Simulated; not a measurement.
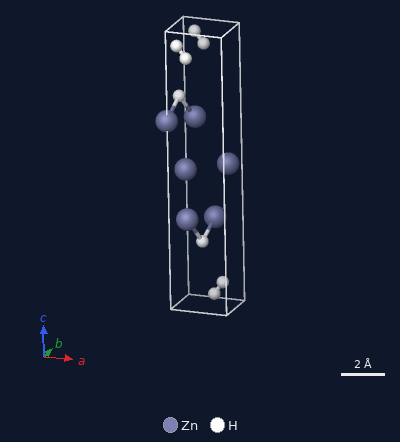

*The structure as given in the input (ball-and-stick view of the cell of the calculation, seen slightly off an axis). An atom can appear more than once, as a periodic image.*

Single-point calculation of ZnH

System: ZnH (P1, 12 atoms in the cell).
Method: DFT PBE, scalar-relativistic, plane waves, PAW, no spin polarisation.

The structure was made by a generator, so it may or may not be a known phase. Figures and captions count atoms from 1; the log counts them from 0 in places.

### The program's output
```
Engine: dft, x86_64-unknown-linux-gnu
Pseudopotentials: kind: paw
Pseudopotential: Zn, paw, valence charge 12, recommended cutoff 420 eV (normal), Zn.paw
Pseudopotential: H, paw, valence charge 1, recommended cutoff 420 eV (normal), H.paw
Functional definition: PBE
  parameter kappa = 0.804
  parameter beta = 0.06672455060314922
  exchange = pbe_x(kappa = kappa, mu = beta*pi^2/3)
  correlation = pbe_c(beta = beta)
Crystal: 12 atoms, lattice volume = 182.843 Å³
Basis set: ecut = 420 eV, 3545 PW (Γ), exchange–correlation on 40×64×192 points (8 copies of the dense FFT grid, shifted against one another)
Bands: 51, of which v1, the nominal top of the filled ones, is band 39 counted from 1 (38 counted from 0)
Symmetry: 1 space group operations
Space group: P1 (ITA 1), of the structure as read, at distance tolerance 5.7e-5 Å
k-points: 28 of 48 (time reversal used)
Non-local potential: Zn, projectors of the file, l = 0: 2, l = 1: 2, l = 2: 3, l = 3: 1
Non-local potential: H, projectors of the file, l = 0: 2, l = 1: 1
PAW form: soft (Blöchl's): semilocal exchange-correlation on the pseudo side does not see the compensation charge
PAW one-centre angular grid: Zn, 590 points (default); XC on 64 Gauss nodes
PAW one-centre angular grid: H, 110 points (default); XC on 64 Gauss nodes
Initial density: superposition of atomic densities (neutral atoms: chi_scale 0, normalization atom), corrected by the library's trained network
Initial wavefunctions: pseudopotential atomic-orbital guess
Functional: x = pbe(κ = 0.804, μ = 0.2195149727645171), c = pbe(β = 0.06672455060314922)
SCF iter   1: F=—  HF=-20007.961172 eV  |F-HF|=—  |Δ(HF+E_count)|=         —  Δρ=1.97e-3  dr2=1.77e-2  ethr=1.77e-3  ⟨swp⟩=8.6  Hψ=7132  notcnv=0  defer=45
preconditioner: auto → LDOS  [metal: Δε(μ)=0.043 eV  Ē_g=11.291 eV  σ=0.100 eV  W_gap=0.23  n_scr=34 (ndim 8)  ℏωp=24.3 eV  f_vac=0.268  D(μ)=2.94/eV (n_scr^D=14)  β→1.0]
SCF iter   2: F=—  HF=-20007.958735 eV  |F-HF|=—  |Δ(HF+E_count)|=   2.44e-3  Δρ=1.62e-3  dr2=5.18e-3  ethr=2.27e-5  ⟨swp⟩=2.0  Hψ=2805  notcnv=0  defer=117
SCF iter   3: F=—  HF=-20007.957871 eV  |F-HF|=—  |Δ(HF+E_count)|=   8.64e-4  Δρ=1.07e-3  dr2=1.44e-3  ethr=6.64e-6  ⟨swp⟩=2.0  Hψ=2362  notcnv=0  defer=117
SCF iter   4: F=—  HF=-20007.957244 eV  |F-HF|=—  |Δ(HF+E_count)|=   6.27e-4  Δρ=2.60e-4  dr2=1.82e-4  ethr=1.84e-6  ⟨swp⟩=2.0  Hψ=2354  notcnv=0  defer=117
SCF iter   5: F=—  HF=-20007.957200 eV  |F-HF|=—  |Δ(HF+E_count)|=   4.43e-5  Δρ=8.37e-5  dr2=2.46e-5  ethr=2.33e-7  ⟨swp⟩=2.0  Hψ=2279  notcnv=0  defer=117
SCF iter   6: F=—  HF=-20007.957193 eV  |F-HF|=—  |Δ(HF+E_count)|=   6.28e-6  Δρ=5.02e-5  dr2=4.27e-6  ethr=3.16e-8  ⟨swp⟩=2.9  Hψ=2338  notcnv=0  defer=117
SCF iter   7: F=—  HF=-20007.957193 eV  |F-HF|=—  |Δ(HF+E_count)|=   3.92e-7  Δρ=3.03e-5  dr2=1.81e-6  ethr=5.48e-9  ⟨swp⟩=2.0  Hψ=2345  notcnv=0  defer=117
SCF iter   8: F=—  HF=-20007.957192 eV  |F-HF|=—  |Δ(HF+E_count)|=   4.34e-7  Δρ=6.79e-6  dr2=1.46e-7  ethr=2.32e-9  ⟨swp⟩=2.0  Hψ=2204  notcnv=0  defer=117
SCF iter   9: F=-20007.957192 eV  HF=-20007.957192 eV  |F-HF|=5.30e-9  |Δ(HF+E_count)|=   1.14e-8  Δρ=2.14e-6  dr2=1.12e-8  ethr=1.28e-10  ⟨swp⟩=11.3  Hψ=6464  notcnv=0
SCF 1 converged in 9 iterations: F = -20007.957192 eV  dr2 = 1.12e-8
  greatest PAW one-centre occupation: 0.984 electrons in one spin orbital (limit 2), on the Zn atom at site 2 (counted from 0), in its partial waves of l = 2
```

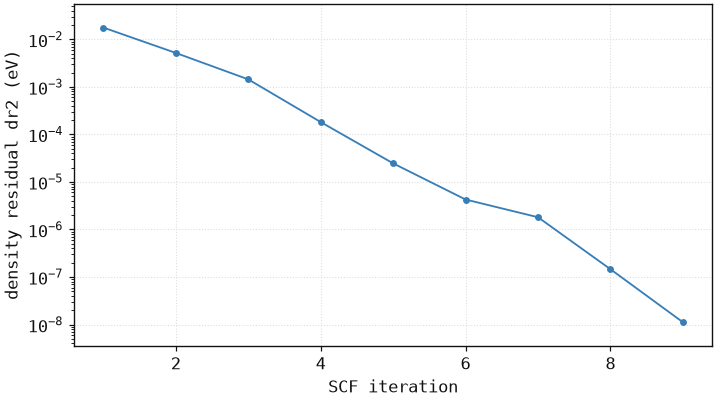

*Convergence of the self-consistent field: density residual dr2 against the SCF iteration.*

The residual falls at every step.

```
SCF converged after 9 iterations
Free energy (F): -20007.957192 eV
Harris-Foulkes:  -20007.957192 eV  (|F-HF|=5.30e-9)
Internal energy: -20007.942635 eV  (E = F + TS)
E sigma→0 (E₀):  -20007.949914 eV
Entropy (-TS):   -0.014557 eV (-1.213 meV/atom)
Fermi energy:    3.764628 eV
--- Per-component energies (eV) ---
  E_band       = -224.902088
  E_kinetic    = 865.131561
  E_local      = -27255.509023  (includes V_loc(G=0)·N_el)
  E_nonlocal   = 3671.346126
  E_hartree    = 12613.794829
  E_xc         = -878.159000
  E_vxc        = -382.240384  (∫ρ·V_xc dr)
  E_paw        = -10950.171911  (= ΣΔE_a)
  E_vpaw       = -2351.205554  (= ΣTr[D̂ρ^β])
  E_aug_tail   = -0.009535  (compensation charges beyond the density's cutoff)
  E_ewald      = 1925.634318
  E_smearing   = -0.014557  (= −TS)
  E_closure    = -0.000000  (closes the sum)
  Σ components = -20007.957192   (vs F -20007.957192, Δ=0.00e0)
--- Forces (eV/Å), atoms counted from 1 ---
  atom   1  Zn    -0.01492921    -0.06149649    -0.02559730
  atom   2  Zn     0.01347605     0.02460060    -0.01820414
  atom   3  Zn    -0.01151270     0.05584031    -0.05255765
  atom   4  Zn     0.02967284    -0.01669393    -0.02755095
  atom   5  Zn    -0.00701230    -0.06037004     0.06357706
  atom   6  Zn     0.00619380     0.06537533     0.04469629
  atom   7  H      0.06828307     0.03240647    -0.09508119
  atom   8  H     -0.02546665    -0.07019584     0.03131457
  atom   9  H      0.00850036     0.05975907    -0.01709579
  atom  10  H      0.17750799    -0.01541970     0.24873921
  atom  11  H     -0.06771407    -0.02933319     0.09243433
  atom  12  H     -0.17700116     0.01552429    -0.24470346
  max |Σ_I F_I| component: 2.90e-5 eV/Å
--- Stress (GPa, compression-positive) ---
        1.238617       0.003030      -0.001679
        0.003030      -0.364376      -0.349756
       -0.001679      -0.349756       0.164267
  P = ⅓ Tr σ = 0.3462 GPa (3.462 kbar)
--- Band table (eV; the first three rows and the last of 28) ---
  k-point 0: bands = ["-5.9910", "-5.2385", "-4.5942", "-4.2583", "-4.1707", "-4.1032", "-4.0955", "-4.0098", "-3.8633", "-3.8165", "-3.8134", "-3.7412", "-3.7052", "-3.6604", "-3.5947", "-3.5405", "-3.4429", "-3.4085", "-3.3575", "-3.3462", "-3.3067", "-3.2750", "-3.2527", "-3.2270", "-3.1955", "-3.1725", "-3.1662", "-3.1261", "-3.0779", "-3.0631", "-3.0454", "-2.9756", "-2.9602", "-2.0655", "-1.7948", "-0.0198", "1.4171", "1.7534", "2.6994", "4.3394", "5.0200", "5.9295", "6.5007", "7.9919", "8.5836", "8.9243", "9.9056", "10.8308", "11.3050", "11.8998", "12.3498"]
  k-point 1: bands = ["-5.9905", "-5.2401", "-4.5939", "-4.2584", "-4.1707", "-4.1032", "-4.0955", "-4.0098", "-3.8632", "-3.8165", "-3.8132", "-3.7411", "-3.7048", "-3.6604", "-3.5952", "-3.5405", "-3.4519", "-3.4210", "-3.3568", "-3.3464", "-3.3088", "-3.2767", "-3.2551", "-3.2277", "-3.1955", "-3.1715", "-3.1636", "-3.1249", "-3.0778", "-3.0455", "-2.9884", "-2.9781", "-2.9618", "-2.2210", "-1.6814", "-0.0210", "1.4204", "1.7526", "2.6940", "4.3401", "5.0002", "5.9175", "6.4346", "8.0964", "9.0265", "9.1178", "9.6240", "10.1575", "10.8132", "11.7462", "12.6918"]
  k-point 2: bands = ["-5.5549", "-4.9164", "-4.4520", "-4.1714", "-4.1533", "-4.1034", "-4.0727", "-3.9951", "-3.8879", "-3.7865", "-3.7574", "-3.7493", "-3.7172", "-3.6783", "-3.6404", "-3.5803", "-3.5493", "-3.5045", "-3.4144", "-3.3970", "-3.3612", "-3.3391", "-3.2870", "-3.2508", "-3.2019", "-3.1519", "-3.1121", "-3.1008", "-3.0480", "-3.0394", "-2.9780", "-2.9409", "-2.9008", "-2.1778", "-1.8304", "-0.9376", "-0.6604", "1.7159", "2.2066", "5.5892", "5.9198", "6.4430", "7.4298", "8.1160", "8.6448", "9.4627", "10.0461", "10.5373", "11.8361", "12.1966", "12.3696"]
  k-point 27: bands = ["-4.6759", "-4.5519", "-4.3454", "-4.2389", "-4.1556", "-4.1543", "-4.1098", "-4.0732", "-3.9525", "-3.8815", "-3.8295", "-3.7948", "-3.5655", "-3.5317", "-3.4698", "-3.4212", "-3.4049", "-3.3597", "-3.3054", "-3.2668", "-3.2123", "-3.1678", "-3.1591", "-3.0826", "-3.0653", "-3.0437", "-3.0140", "-2.9784", "-2.9538", "-2.8498", "-1.7254", "-1.3958", "-0.4990", "-0.2973", "0.4265", "0.7654", "1.7284", "2.6765", "2.7544", "3.5431", "4.1204", "5.1846", "6.1026", "6.4893", "7.6319", "7.9739", "8.9639", "9.1342", "9.6287", "9.9880", "10.8534"]
```

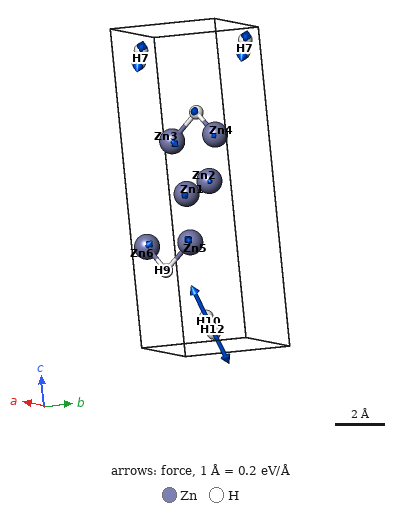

*Forces on the atoms as blue arrows (ball-and-stick view of the cell of the calculation, seen at an oblique angle; atoms are numbered from 1 in the order of the input).*

The largest act on H10 (0.31 eV/Å); H12 (0.30 eV/Å); H7, H11 (0.12 eV/Å). The geometry is not a stationary point of this energy.

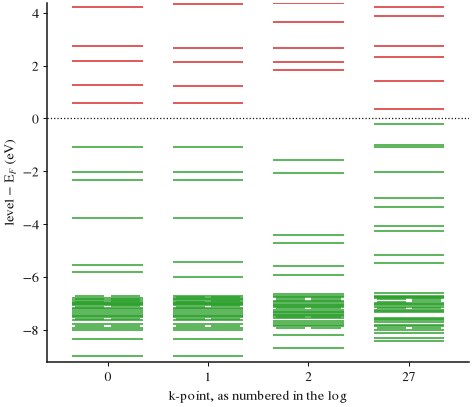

*Kohn–Sham levels near the Fermi level (dotted) at the few k-points that the log prints; levels within 0.02 eV of each other stand side by side.*

The system is metallic on the full mesh.

This output came from the following input.

### Input
```yaml
crystal:
  lattice:
    - [2.8938925417, 0.0, 0.0]
    - [-1.0612403624, 4.6546384716, 0.0]
    - [-0.2550535573, -1.5355722647, 13.5740811207]
  atoms:
    - { symbol: Zn, position: [0.2304984572, 0.2571929149, 0.4952630424] }
    - { symbol: Zn, position: [0.8400896564, 0.7337350382, 0.5037419646] }
    - { symbol: Zn, position: [0.9723270077, 0.0643828893, 0.6734068715] }
    - { symbol: Zn, position: [0.3020089138, 0.612398499, 0.6675781481] }
    - { symbol: Zn, position: [0.688080802, 0.4329174175, 0.3253916906] }
    - { symbol: Zn, position: [0.3648335379, 0.8866996273, 0.3380264426] }
    - { symbol: H, position: [0.3611769211, 0.9797925113, 0.912347244] }
    - { symbol: H, position: [0.1009868819, 0.3733820652, 0.7507348027] }
    - { symbol: H, position: [0.5527323544, 0.1204509583, 0.2507212464] }
    - { symbol: H, position: [0.7644103555, 0.5467166542, 0.0857737922] }
    - { symbol: H, position: [0.2120345716, 0.9511842799, 0.9558072716] }
    - { symbol: H, position: [0.6108205406, 0.541147145, 0.0412074833] }
basis:
  ecutwfc: 420
kpoints:
  mp_grid: { grid: [6, 4, 2] }
hamiltonian:
  xc: pbe
scf:
  occupations: { method: gaussian, width: 0.1 }
  lower_state_search: "off"
output:
  forces: true
  stress: true
  eigenvalues: true
```

Command:
```bash
dft run input.yaml --threads 1 --pin off --max-ram 2560MiB --backend cpu --events-out ev --progress --plain --runs-dir out
```

### Summary

| quantity | value |
| --- | --- |
| outcome | converged |
| space group (tolerance 0.01 Å) | P1 (1) |
| electrons treated | 78 |
| free energy | −20007.9572 eV |
| Fermi energy | 3.765 eV |
| gap on the k-point mesh | none (metallic) |
| pressure | 0.35 GPa |
| largest force (length of the vector) | 0.306 eV/Å |
| hardware | 1 thread of AMD EPYC (Zen 5), 16 GiB of memory available, shared host |
| wall time | 7.6 s |
| peak memory | 0.52 GiB |
